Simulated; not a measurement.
**GeCl₂F₃: molecular dynamics (part 1 of 5)**

The run: molecular dynamics of GeCl₂F₃, multiplicity 2. Method and program: UKS PBE-D4/def2-SVP.

It belongs to a series of runs on one base structure; here: dynamics from the highest image of the converged band. Figures and captions count atoms from 1; the log counts them from 0 in places.

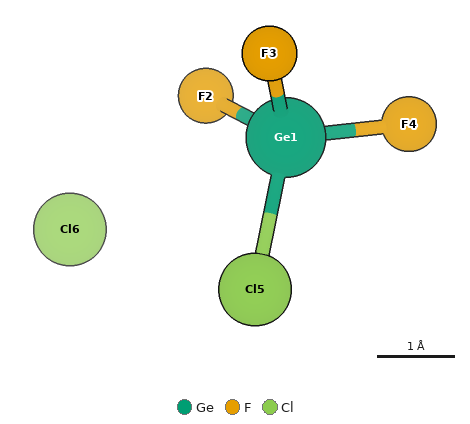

Figure 1. The input geometry (ball-and-stick view, seen at a tilt; atoms are numbered from 1 in the order of the input). Sticks mark near contacts.

**Input**
```yaml
crystal:
  periodic: [false, false, false]
  atoms:
    - { symbol: Ge, position_ang: [0.042348, 0.081783, 0.023443] }
    - { symbol: F, position_ang: [0.447482, 0.726508, 1.589139] }
    - { symbol: F, position_ang: [1.535002, -0.139317, -0.811787] }
    - { symbol: F, position_ang: [-0.851854, 1.311179, -0.79112] }
    - { symbol: Cl, position_ang: [-1.05256, -1.721197, 0.151504] }
    - { symbol: Cl, position_ang: [-0.373117, -0.699555, 3.640722] }
magnetization:
  spin_polarized: true
  initial_magnetization: 1
basis:
  gaussian: { orbitals: def2-SVP }
hamiltonian:
  xc: pbe
  dispersion: d4
md:
  timestep: 0.5
  n_steps: 200
  ensemble: nve
  temperature: 100.0
  initial_velocities: maxwell_boltzmann
  seed: 8047
```

Command:
```bash
dft run input.yaml --threads 4 --pin off --max-ram 5120MiB --backend cpu --events-out ev --progress --plain --runs-dir out
```

**What the program printed**
```
Engine: dft, aarch64-unknown-linux-gnu
Functional definition: PBE
  parameter kappa = 0.804
  parameter beta = 0.06672455060314922
  exchange = pbe_x(kappa = kappa, mu = beta*pi^2/3)
  correlation = pbe_c(beta = beta)
1185 factors; their error is unknown
mean field evaluation 1: about -89663.4938 eV, gradient 4.1e1 eV
mean field evaluation 2: about -89634.3846 eV, gradient 1.0e2 eV
mean field evaluation 4: about -89668.4712 eV, gradient 5.6e0 eV
mean field evaluation 8: about -89668.5870 eV, gradient 1.5e-1 eV
mean field evaluation 16: about -89668.5020 eV, gradient 2.3e-3 eV
mean field evaluation 32: about -89668.3010 eV, gradient 3.3e0 eV
mean field -89668.50200190 eV, -3295.2566690762 hartree, gradient 1.2e-5 eV, S^2 0.751470; 6 other end points of the search recorded, 0 dependent functions left out
the calculation of the forces begins
reference -89668.50203245 eV, -3295.2566701988 hartree; 47, 46 occupied and 63, 64 virtual orbitals, 1185 factors
md step     0: t =     0.00 fs  T =   100.0 K  F+E_penalty+E_count = -89668.67333687 eV  E_kin = 0.051704 eV  conserved = -89668.62163287 eV  (127 SCF iters)
these checks for a lower state are left out or cut short: starts, cluster_reference, orbital_swaps, neighbouring_geometries, increment
1185 factors; their error is unknown
mean field -89668.50201321 eV, -3295.2566694918 hartree, gradient 5.8e-6 eV, S^2 0.751470; 0 other end points of the search recorded, 0 dependent functions left out
the calculation of the forces begins
reference -89668.50204376 eV, -3295.2566706146 hartree; 47, 46 occupied and 63, 64 virtual orbitals, 1185 factors
md step     1: t =     0.50 fs  T =    99.9 K  F+E_penalty+E_count = -89668.67328246 eV  E_kin = 0.051650 eV  conserved = -89668.62163280 eV  (38 SCF iters)
[... from here on the SCF iterations and repeated set-up lines of each step are left out, up to the last step ...]
md step     2: t =     1.00 fs  T =    99.6 K  F+E_penalty+E_count = -89668.67312327 eV  E_kin = 0.051491 eV  conserved = -89668.62163267 eV  (38 SCF iters)
md step     3: t =     1.50 fs  T =    99.1 K  F+E_penalty+E_count = -89668.67286124 eV  E_kin = 0.051229 eV  conserved = -89668.62163248 eV  (39 SCF iters)
md step     4: t =     2.00 fs  T =    98.4 K  F+E_penalty+E_count = -89668.67249924 eV  E_kin = 0.050867 eV  conserved = -89668.62163224 eV  (39 SCF iters)
md step     5: t =     2.50 fs  T =    97.5 K  F+E_penalty+E_count = -89668.67204105 eV  E_kin = 0.050409 eV  conserved = -89668.62163194 eV  (39 SCF iters)
md step     6: t =     3.00 fs  T =    96.4 K  F+E_penalty+E_count = -89668.67149128 eV  E_kin = 0.049860 eV  conserved = -89668.62163160 eV  (39 SCF iters)
md step     7: t =     3.50 fs  T =    95.2 K  F+E_penalty+E_count = -89668.67085531 eV  E_kin = 0.049224 eV  conserved = -89668.62163124 eV  (39 SCF iters)
md step     8: t =     4.00 fs  T =    93.8 K  F+E_penalty+E_count = -89668.67013912 eV  E_kin = 0.048508 eV  conserved = -89668.62163082 eV  (39 SCF iters)
md step     9: t =     4.50 fs  T =    92.3 K  F+E_penalty+E_count = -89668.66934938 eV  E_kin = 0.047719 eV  conserved = -89668.62163035 eV  (39 SCF iters)
md step    10: t =     5.00 fs  T =    90.6 K  F+E_penalty+E_count = -89668.66849327 eV  E_kin = 0.046863 eV  conserved = -89668.62162987 eV  (39 SCF iters)
md step    11: t =     5.50 fs  T =    88.9 K  F+E_penalty+E_count = -89668.66757856 eV  E_kin = 0.045949 eV  conserved = -89668.62162959 eV  (39 SCF iters)
md step    12: t =     6.00 fs  T =    87.0 K  F+E_penalty+E_count = -89668.66661271 eV  E_kin = 0.044984 eV  conserved = -89668.62162908 eV  (38 SCF iters)
md step    13: t =     6.50 fs  T =    85.1 K  F+E_penalty+E_count = -89668.66560339 eV  E_kin = 0.043976 eV  conserved = -89668.62162789 eV  (38 SCF iters)
md step    14: t =     7.00 fs  T =    83.0 K  F+E_penalty+E_count = -89668.66456020 eV  E_kin = 0.042933 eV  conserved = -89668.62162736 eV  (38 SCF iters)
md step    15: t =     7.50 fs  T =    81.0 K  F+E_penalty+E_count = -89668.66349075 eV  E_kin = 0.041864 eV  conserved = -89668.62162684 eV  (38 SCF iters)
md step    16: t =     8.00 fs  T =    78.9 K  F+E_penalty+E_count = -89668.66240326 eV  E_kin = 0.040777 eV  conserved = -89668.62162634 eV  (38 SCF iters)
md step    17: t =     8.50 fs  T =    76.7 K  F+E_penalty+E_count = -89668.66130572 eV  E_kin = 0.039680 eV  conserved = -89668.62162573 eV  (39 SCF iters)
md step    18: t =     9.00 fs  T =    74.6 K  F+E_penalty+E_count = -89668.66020620 eV  E_kin = 0.038581 eV  conserved = -89668.62162526 eV  (39 SCF iters)
md step    19: t =     9.50 fs  T =    72.5 K  F+E_penalty+E_count = -89668.65911214 eV  E_kin = 0.037487 eV  conserved = -89668.62162480 eV  (38 SCF iters)
md step    20: t =    10.00 fs  T =    70.4 K  F+E_penalty+E_count = -89668.65803072 eV  E_kin = 0.036406 eV  conserved = -89668.62162438 eV  (38 SCF iters)
md step    21: t =    10.50 fs  T =    68.4 K  F+E_penalty+E_count = -89668.65696866 eV  E_kin = 0.035345 eV  conserved = -89668.62162399 eV  (37 SCF iters)
md step    22: t =    11.00 fs  T =    66.4 K  F+E_penalty+E_count = -89668.65593217 eV  E_kin = 0.034309 eV  conserved = -89668.62162363 eV  (38 SCF iters)
md step    23: t =    11.50 fs  T =    64.4 K  F+E_penalty+E_count = -89668.65492694 eV  E_kin = 0.033304 eV  conserved = -89668.62162331 eV  (38 SCF iters)
md step    24: t =    12.00 fs  T =    62.5 K  F+E_penalty+E_count = -89668.65395801 eV  E_kin = 0.032335 eV  conserved = -89668.62162304 eV  (38 SCF iters)
md step    25: t =    12.50 fs  T =    60.7 K  F+E_penalty+E_count = -89668.65302984 eV  E_kin = 0.031407 eV  conserved = -89668.62162280 eV  (37 SCF iters)
md step    26: t =    13.00 fs  T =    59.0 K  F+E_penalty+E_count = -89668.65214619 eV  E_kin = 0.030524 eV  conserved = -89668.62162260 eV  (37 SCF iters)
md step    27: t =    13.50 fs  T =    57.4 K  F+E_penalty+E_count = -89668.65131016 eV  E_kin = 0.029688 eV  conserved = -89668.62162245 eV  (38 SCF iters)
md step    28: t =    14.00 fs  T =    55.9 K  F+E_penalty+E_count = -89668.65052417 eV  E_kin = 0.028902 eV  conserved = -89668.62162235 eV  (37 SCF iters)
md step    29: t =    14.50 fs  T =    54.5 K  F+E_penalty+E_count = -89668.64978995 eV  E_kin = 0.028168 eV  conserved = -89668.62162228 eV  (38 SCF iters)
md step    30: t =    15.00 fs  T =    53.2 K  F+E_penalty+E_count = -89668.64910855 eV  E_kin = 0.027486 eV  conserved = -89668.62162225 eV  (38 SCF iters)
md step    31: t =    15.50 fs  T =    51.9 K  F+E_penalty+E_count = -89668.64848041 eV  E_kin = 0.026858 eV  conserved = -89668.62162231 eV  (38 SCF iters)
md step    32: t =    16.00 fs  T =    50.8 K  F+E_penalty+E_count = -89668.64790520 eV  E_kin = 0.026283 eV  conserved = -89668.62162236 eV  (40 SCF iters)
md step    33: t =    16.50 fs  T =    49.8 K  F+E_penalty+E_count = -89668.64738213 eV  E_kin = 0.025760 eV  conserved = -89668.62162245 eV  (40 SCF iters)
md step    34: t =    17.00 fs  T =    48.9 K  F+E_penalty+E_count = -89668.64690979 eV  E_kin = 0.025287 eV  conserved = -89668.62162257 eV  (40 SCF iters)
md step    35: t =    17.50 fs  T =    48.1 K  F+E_penalty+E_count = -89668.64648624 eV  E_kin = 0.024864 eV  conserved = -89668.62162272 eV  (40 SCF iters)
md step    36: t =    18.00 fs  T =    47.4 K  F+E_penalty+E_count = -89668.64610910 eV  E_kin = 0.024486 eV  conserved = -89668.62162290 eV  (40 SCF iters)
md step    37: t =    18.50 fs  T =    46.7 K  F+E_penalty+E_count = -89668.64577555 eV  E_kin = 0.024152 eV  conserved = -89668.62162310 eV  (40 SCF iters)
md step    38: t =    19.00 fs  T =    46.1 K  F+E_penalty+E_count = -89668.64548244 eV  E_kin = 0.023859 eV  conserved = -89668.62162332 eV  (40 SCF iters)
md step    39: t =    19.50 fs  T =    45.6 K  F+E_penalty+E_count = -89668.64522699 eV  E_kin = 0.023603 eV  conserved = -89668.62162422 eV  (40 SCF iters)
md step    40: t =    20.00 fs  T =    45.2 K  F+E_penalty+E_count = -89668.64500422 eV  E_kin = 0.023380 eV  conserved = -89668.62162446 eV  (40 SCF iters)
md step    41: t =    20.50 fs  T =    44.8 K  F+E_penalty+E_count = -89668.64481097 eV  E_kin = 0.023186 eV  conserved = -89668.62162472 eV  (40 SCF iters)
md step    42: t =    21.00 fs  T =    44.5 K  F+E_penalty+E_count = -89668.64464334 eV  E_kin = 0.023018 eV  conserved = -89668.62162496 eV  (40 SCF iters)
md step    43: t =    21.50 fs  T =    44.2 K  F+E_penalty+E_count = -89668.64449743 eV  E_kin = 0.022872 eV  conserved = -89668.62162521 eV  (40 SCF iters)
md step    44: t =    22.00 fs  T =    44.0 K  F+E_penalty+E_count = -89668.64436940 eV  E_kin = 0.022744 eV  conserved = -89668.62162544 eV  (40 SCF iters)
md step    45: t =    22.50 fs  T =    43.8 K  F+E_penalty+E_count = -89668.64425551 eV  E_kin = 0.022630 eV  conserved = -89668.62162567 eV  (40 SCF iters)
md step    46: t =    23.00 fs  T =    43.6 K  F+E_penalty+E_count = -89668.64415220 eV  E_kin = 0.022526 eV  conserved = -89668.62162584 eV  (41 SCF iters)
md step    47: t =    23.50 fs  T =    43.4 K  F+E_penalty+E_count = -89668.64405623 eV  E_kin = 0.022430 eV  conserved = -89668.62162604 eV  (41 SCF iters)
md step    48: t =    24.00 fs  T =    43.2 K  F+E_penalty+E_count = -89668.64396458 eV  E_kin = 0.022338 eV  conserved = -89668.62162620 eV  (42 SCF iters)
md step    49: t =    24.50 fs  T =    43.0 K  F+E_penalty+E_count = -89668.64387460 eV  E_kin = 0.022248 eV  conserved = -89668.62162635 eV  (41 SCF iters)
md step    50: t =    25.00 fs  T =    42.9 K  F+E_penalty+E_count = -89668.64378400 eV  E_kin = 0.022158 eV  conserved = -89668.62162647 eV  (42 SCF iters)
md step    51: t =    25.50 fs  T =    42.7 K  F+E_penalty+E_count = -89668.64369094 eV  E_kin = 0.022064 eV  conserved = -89668.62162656 eV  (42 SCF iters)
md step    52: t =    26.00 fs  T =    42.5 K  F+E_penalty+E_count = -89668.64359399 eV  E_kin = 0.021967 eV  conserved = -89668.62162663 eV  (41 SCF iters)
md step    53: t =    26.50 fs  T =    42.3 K  F+E_penalty+E_count = -89668.64349218 eV  E_kin = 0.021866 eV  conserved = -89668.62162666 eV  (42 SCF iters)
md step    54: t =    27.00 fs  T =    42.1 K  F+E_penalty+E_count = -89668.64338500 eV  E_kin = 0.021758 eV  conserved = -89668.62162667 eV  (42 SCF iters)
md step    55: t =    27.50 fs  T =    41.9 K  F+E_penalty+E_count = -89668.64327237 eV  E_kin = 0.021646 eV  conserved = -89668.62162665 eV  (42 SCF iters)
md step    56: t =    28.00 fs  T =    41.6 K  F+E_penalty+E_count = -89668.64315465 eV  E_kin = 0.021528 eV  conserved = -89668.62162661 eV  (42 SCF iters)
md step    57: t =    28.50 fs  T =    41.4 K  F+E_penalty+E_count = -89668.64303263 eV  E_kin = 0.021406 eV  conserved = -89668.62162654 eV  (42 SCF iters)
md step    58: t =    29.00 fs  T =    41.2 K  F+E_penalty+E_count = -89668.64290743 eV  E_kin = 0.021281 eV  conserved = -89668.62162645 eV  (42 SCF iters)
md step    59: t =    29.50 fs  T =    40.9 K  F+E_penalty+E_count = -89668.64278052 eV  E_kin = 0.021154 eV  conserved = -89668.62162635 eV  (42 SCF iters)
md step    60: t =    30.00 fs  T =    40.7 K  F+E_penalty+E_count = -89668.64265366 eV  E_kin = 0.021027 eV  conserved = -89668.62162623 eV  (42 SCF iters)
md step    61: t =    30.50 fs  T =    40.4 K  F+E_penalty+E_count = -89668.64252878 eV  E_kin = 0.020903 eV  conserved = -89668.62162610 eV  (131 SCF iters)
md step    62: t =    31.00 fs  T =    40.2 K  F+E_penalty+E_count = -89668.64240802 eV  E_kin = 0.020782 eV  conserved = -89668.62162598 eV  (41 SCF iters)
md step    63: t =    31.50 fs  T =    40.0 K  F+E_penalty+E_count = -89668.64229354 eV  E_kin = 0.020668 eV  conserved = -89668.62162584 eV  (40 SCF iters)
md step    64: t =    32.00 fs  T =    39.8 K  F+E_penalty+E_count = -89668.64218756 eV  E_kin = 0.020562 eV  conserved = -89668.62162571 eV  (42 SCF iters)
md step    65: t =    32.50 fs  T =    39.6 K  F+E_penalty+E_count = -89668.64209222 eV  E_kin = 0.020467 eV  conserved = -89668.62162558 eV  (40 SCF iters)
md step    66: t =    33.00 fs  T =    39.4 K  F+E_penalty+E_count = -89668.64200953 eV  E_kin = 0.020384 eV  conserved = -89668.62162548 eV  (41 SCF iters)
md step    67: t =    33.50 fs  T =    39.3 K  F+E_penalty+E_count = -89668.64194129 eV  E_kin = 0.020316 eV  conserved = -89668.62162538 eV  (39 SCF iters)
md step    68: t =    34.00 fs  T =    39.2 K  F+E_penalty+E_count = -89668.64188902 eV  E_kin = 0.020264 eV  conserved = -89668.62162531 eV  (40 SCF iters)
md step    69: t =    34.50 fs  T =    39.1 K  F+E_penalty+E_count = -89668.64185391 eV  E_kin = 0.020229 eV  conserved = -89668.62162527 eV  (40 SCF iters)
md step    70: t =    35.00 fs  T =    39.1 K  F+E_penalty+E_count = -89668.64183676 eV  E_kin = 0.020212 eV  conserved = -89668.62162525 eV  (40 SCF iters)
md step    71: t =    35.50 fs  T =    39.1 K  F+E_penalty+E_count = -89668.64183796 eV  E_kin = 0.020213 eV  conserved = -89668.62162526 eV  (40 SCF iters)
md step    72: t =    36.00 fs  T =    39.1 K  F+E_penalty+E_count = -89668.64185741 eV  E_kin = 0.020232 eV  conserved = -89668.62162530 eV  (39 SCF iters)
md step    73: t =    36.50 fs  T =    39.2 K  F+E_penalty+E_count = -89668.64189451 eV  E_kin = 0.020269 eV  conserved = -89668.62162537 eV  (39 SCF iters)
md step    74: t =    37.00 fs  T =    39.3 K  F+E_penalty+E_count = -89668.64194802 eV  E_kin = 0.020323 eV  conserved = -89668.62162532 eV  (39 SCF iters)
md step    75: t =    37.50 fs  T =    39.4 K  F+E_penalty+E_count = -89668.64201669 eV  E_kin = 0.020391 eV  conserved = -89668.62162545 eV  (39 SCF iters)
md step    76: t =    38.00 fs  T =    39.6 K  F+E_penalty+E_count = -89668.64209829 eV  E_kin = 0.020473 eV  conserved = -89668.62162564 eV  (39 SCF iters)
md step    77: t =    38.50 fs  T =    39.8 K  F+E_penalty+E_count = -89668.64219027 eV  E_kin = 0.020564 eV  conserved = -89668.62162583 eV  (39 SCF iters)
md step    78: t =    39.00 fs  T =    40.0 K  F+E_penalty+E_count = -89668.64228970 eV  E_kin = 0.020664 eV  conserved = -89668.62162604 eV  (39 SCF iters)
md step    79: t =    39.50 fs  T =    40.2 K  F+E_penalty+E_count = -89668.64239326 eV  E_kin = 0.020767 eV  conserved = -89668.62162627 eV  (38 SCF iters)
md step    80: t =    40.00 fs  T =    40.4 K  F+E_penalty+E_count = -89668.64249736 eV  E_kin = 0.020871 eV  conserved = -89668.62162652 eV  (38 SCF iters)
md step    81: t =    40.50 fs  T =    40.6 K  F+E_penalty+E_count = -89668.64259813 eV  E_kin = 0.020971 eV  conserved = -89668.62162678 eV  (38 SCF iters)
md step    82: t =    41.00 fs  T =    40.7 K  F+E_penalty+E_count = -89668.64269158 eV  E_kin = 0.021065 eV  conserved = -89668.62162704 eV  (39 SCF iters)
md step    83: t =    41.50 fs  T =    40.9 K  F+E_penalty+E_count = -89668.64277363 eV  E_kin = 0.021146 eV  conserved = -89668.62162729 eV  (39 SCF iters)
md step    84: t =    42.00 fs  T =    41.0 K  F+E_penalty+E_count = -89668.64284028 eV  E_kin = 0.021213 eV  conserved = -89668.62162755 eV  (39 SCF iters)
md step    85: t =    42.50 fs  T =    41.1 K  F+E_penalty+E_count = -89668.64288757 eV  E_kin = 0.021260 eV  conserved = -89668.62162779 eV  (39 SCF iters)
md step    86: t =    43.00 fs  T =    41.2 K  F+E_penalty+E_count = -89668.64291179 eV  E_kin = 0.021284 eV  conserved = -89668.62162801 eV  (39 SCF iters)
md step    87: t =    43.50 fs  T =    41.2 K  F+E_penalty+E_count = -89668.64290953 eV  E_kin = 0.021281 eV  conserved = -89668.62162821 eV  (40 SCF iters)
md step    88: t =    44.00 fs  T =    41.1 K  F+E_penalty+E_count = -89668.64287776 eV  E_kin = 0.021249 eV  conserved = -89668.62162837 eV  (40 SCF iters)
md step    89: t =    44.50 fs  T =    41.0 K  F+E_penalty+E_count = -89668.64281391 eV  E_kin = 0.021185 eV  conserved = -89668.62162850 eV  (40 SCF iters)
md step    90: t =    45.00 fs  T =    40.8 K  F+E_penalty+E_count = -89668.64271596 eV  E_kin = 0.021087 eV  conserved = -89668.62162859 eV  (40 SCF iters)
md step    91: t =    45.50 fs  T =    40.5 K  F+E_penalty+E_count = -89668.64258252 eV  E_kin = 0.020954 eV  conserved = -89668.62162868 eV  (40 SCF iters)
md step    92: t =    46.00 fs  T =    40.2 K  F+E_penalty+E_count = -89668.64241274 eV  E_kin = 0.020784 eV  conserved = -89668.62162869 eV  (39 SCF iters)
md step    93: t =    46.50 fs  T =    39.8 K  F+E_penalty+E_count = -89668.64220660 eV  E_kin = 0.020578 eV  conserved = -89668.62162865 eV  (39 SCF iters)
md step    94: t =    47.00 fs  T =    39.3 K  F+E_penalty+E_count = -89668.64196475 eV  E_kin = 0.020336 eV  conserved = -89668.62162856 eV  (38 SCF iters)
md step    95: t =    47.50 fs  T =    38.8 K  F+E_penalty+E_count = -89668.64168856 eV  E_kin = 0.020060 eV  conserved = -89668.62162843 eV  (39 SCF iters)
md step    96: t =    48.00 fs  T =    38.2 K  F+E_penalty+E_count = -89668.64138010 eV  E_kin = 0.019752 eV  conserved = -89668.62162819 eV  (39 SCF iters)
md step    97: t =    48.50 fs  T =    37.5 K  F+E_penalty+E_count = -89668.64104236 eV  E_kin = 0.019414 eV  conserved = -89668.62162797 eV  (38 SCF iters)
md step    98: t =    49.00 fs  T =    36.8 K  F+E_penalty+E_count = -89668.64067880 eV  E_kin = 0.019051 eV  conserved = -89668.62162771 eV  (38 SCF iters)
md step    99: t =    49.50 fs  T =    36.1 K  F+E_penalty+E_count = -89668.64029365 eV  E_kin = 0.018666 eV  conserved = -89668.62162741 eV  (38 SCF iters)
md step   100: t =    50.00 fs  T =    35.3 K  F+E_penalty+E_count = -89668.63989171 eV  E_kin = 0.018265 eV  conserved = -89668.62162708 eV  (39 SCF iters)
md step   101: t =    50.50 fs  T =    34.5 K  F+E_penalty+E_count = -89668.63947834 eV  E_kin = 0.017852 eV  conserved = -89668.62162671 eV  (38 SCF iters)
md step   102: t =    51.00 fs  T =    33.7 K  F+E_penalty+E_count = -89668.63905935 eV  E_kin = 0.017433 eV  conserved = -89668.62162632 eV  (39 SCF iters)
md step   103: t =    51.50 fs  T =    32.9 K  F+E_penalty+E_count = -89668.63864096 eV  E_kin = 0.017015 eV  conserved = -89668.62162592 eV  (38 SCF iters)
md step   104: t =    52.00 fs  T =    32.1 K  F+E_penalty+E_count = -89668.63822966 eV  E_kin = 0.016604 eV  conserved = -89668.62162550 eV  (39 SCF iters)
md step   105: t =    52.50 fs  T =    31.3 K  F+E_penalty+E_count = -89668.63783217 eV  E_kin = 0.016207 eV  conserved = -89668.62162507 eV  (38 SCF iters)
md step   106: t =    53.00 fs  T =    30.6 K  F+E_penalty+E_count = -89668.63745527 eV  E_kin = 0.015831 eV  conserved = -89668.62162465 eV  (38 SCF iters)
md step   107: t =    53.50 fs  T =    29.9 K  F+E_penalty+E_count = -89668.63710579 eV  E_kin = 0.015482 eV  conserved = -89668.62162426 eV  (37 SCF iters)
md step   108: t =    54.00 fs  T =    29.3 K  F+E_penalty+E_count = -89668.63679036 eV  E_kin = 0.015167 eV  conserved = -89668.62162386 eV  (37 SCF iters)
md step   109: t =    54.50 fs  T =    28.8 K  F+E_penalty+E_count = -89668.63651549 eV  E_kin = 0.014892 eV  conserved = -89668.62162347 eV  (37 SCF iters)
md step   110: t =    55.00 fs  T =    28.4 K  F+E_penalty+E_count = -89668.63628733 eV  E_kin = 0.014664 eV  conserved = -89668.62162311 eV  (37 SCF iters)
md step   111: t =    55.50 fs  T =    28.0 K  F+E_penalty+E_count = -89668.63611165 eV  E_kin = 0.014489 eV  conserved = -89668.62162278 eV  (37 SCF iters)
md step   112: t =    56.00 fs  T =    27.8 K  F+E_penalty+E_count = -89668.63599371 eV  E_kin = 0.014371 eV  conserved = -89668.62162248 eV  (37 SCF iters)
md step   113: t =    56.50 fs  T =    27.7 K  F+E_penalty+E_count = -89668.63593819 eV  E_kin = 0.014316 eV  conserved = -89668.62162223 eV  (37 SCF iters)
```

The PBE-D4/def2-SVP dynamics run behind this (6 atoms in its input) took 8.1 min of wall time on 4 threads of Arm Neoverse V1, with a peak memory of 0.27 GiB. The host was shared, so the time is rough. The program was a development build.
